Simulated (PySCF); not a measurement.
## Electronic structure of C₆H₈O₃ (SMILES CC(C)=CC(=O)OC=O) in real space

Input

```
{"job": {"xc": "wB97X-D", "basis": "pcSseg-1", "solvent": "dichloromethane", "kind": "nmr", "pop": true}, "charge": 0, "multiplicity": 1}
C     -1.331635    -1.184296    -0.856635
C     -1.157256     0.095957    -0.116253
C     -2.402234     0.854810     0.193325
C      0.046829     0.560663     0.262224
C      1.295170    -0.127548    -0.005872
O      1.469538    -1.158966    -0.585531
O      2.353702     0.644846     0.509523
C      3.604158     0.176486     0.636649
O      4.000402    -0.929925     0.478908
H     -0.906402    -2.010172    -0.288594
H     -2.380601    -1.383872    -1.057687
H     -0.780983    -1.153988    -1.795518
H     -3.072142     0.235215     0.788753
H     -2.922862     1.098422    -0.732339
H     -2.193879     1.773215     0.734860
H      0.138186     1.492734     0.798417
H      4.233010     1.028450     0.958241
```

Command:

```sh
OMP_NUM_THREADS=1 python ens_run.py task.json out
```

Geometry: GFN2-xTB.

These are results of wB97X-D/pcSseg-1, SCF density, in a dichloromethane solvent model, non-relativistic in PySCF, not measurements.

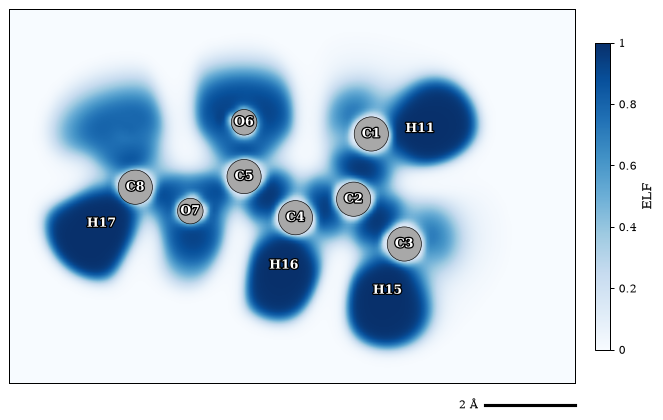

Figure 1. Electron localisation function on the plane of atoms C4, C5 and O6. Grey discs cover the atomic cores.

Q: Read the bonding off the picture.

A:
- The section cuts through C, O and H sites.
- C–O (1.20 Å): the ELF peaks at about 0.85 between the atoms; a multiple bond.
- C–C (1.34 Å): the ELF peaks at about 0.95 between the atoms: a multiple bond.
- C–H (1.08 Å): the ELF climbs to about 1 towards the hydrogen, as it does in any bond to H; a covalent bond by its length.
- C–O (1.34 Å): the ELF peaks at about 0.90 between the atoms: a polar covalent bond.
- C–C (1.45 Å): the ELF peaks at about 0.95 between the atoms, as expected for localised, covalent bonding.
- The ELF also peaks beside O7 and O9, away from the bonds: lone-pair regions.

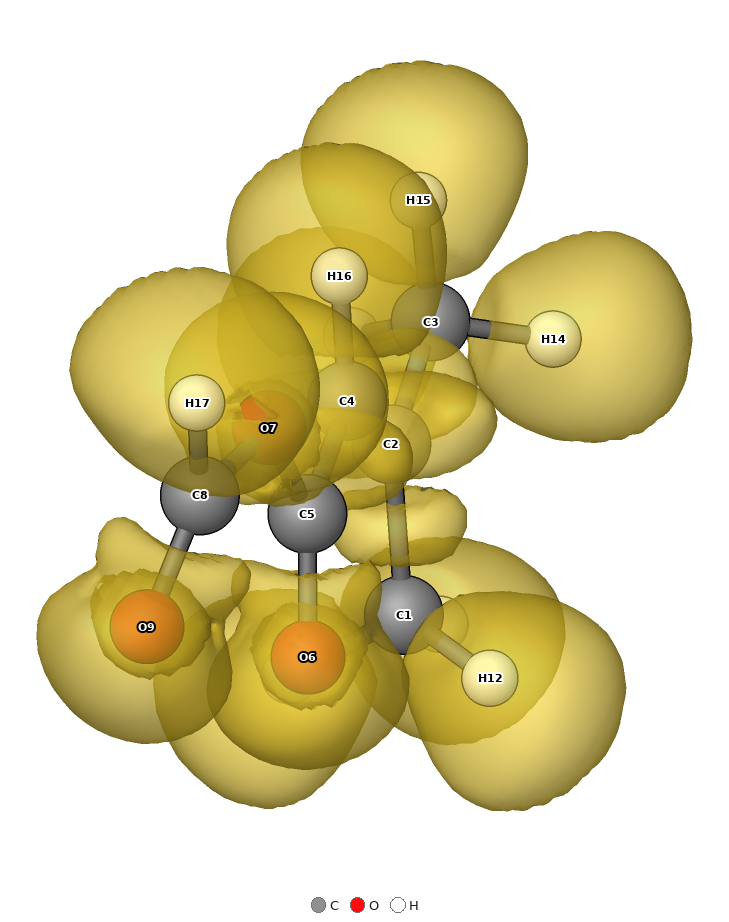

Figure 2. Isosurface of the electron localisation function at 0.75 (yellow), seen at an oblique angle. Core shells and regions of very low density are left out.

Q: What do the ELF domains correspond to?

A: At this value the surface marks out four regions between bonded C–C atoms (shared pairs), eight regions around hydrogen nuclei and three regions on O in which the atom's valence shell and bonds are merged.


C–O (1.19 Å): the ELF peaks at about 0.85 between the atoms; a short, multiple covalent bond.

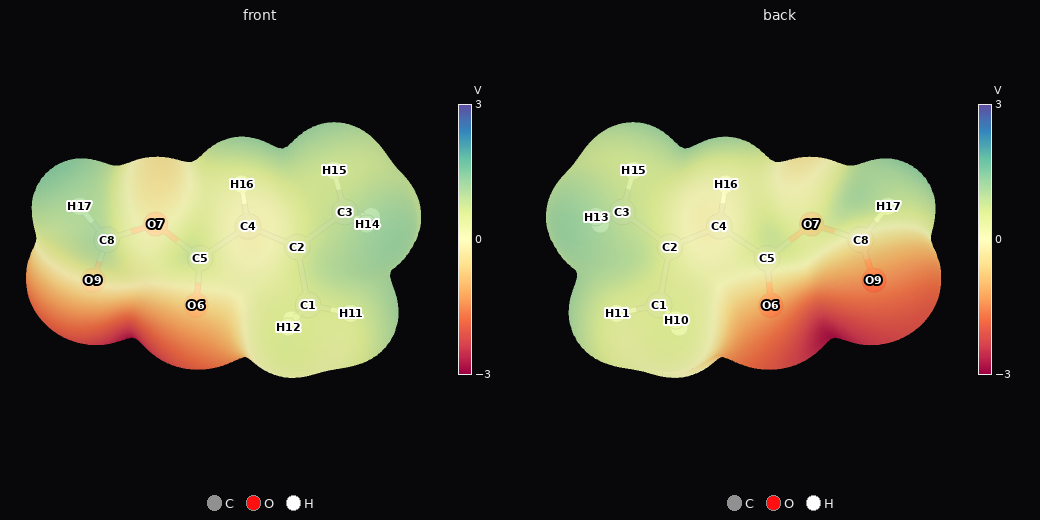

Figure 3. The electrostatic potential painted on the density surface at 0.002 e/bohr³, seen from the front and from behind; the colour scale runs from red (negative) to blue (positive).

Q: Where is the surface potential most negative and most positive?

A: The most negative region (about −2.8 V) lies over O6 and O9, the most positive (about +1.4 V) over H17.

Q: How polar is the molecule by this calculation?

A: Its dipole moment is 6.03 D.

Run time: the wB97X-D/pcSseg-1 NMR shielding run behind this (17 atoms in its input) took 47 s (wall time) on one thread of Arm Neoverse V1, with a peak memory of 0.99 GiB. The host was shared with other jobs.
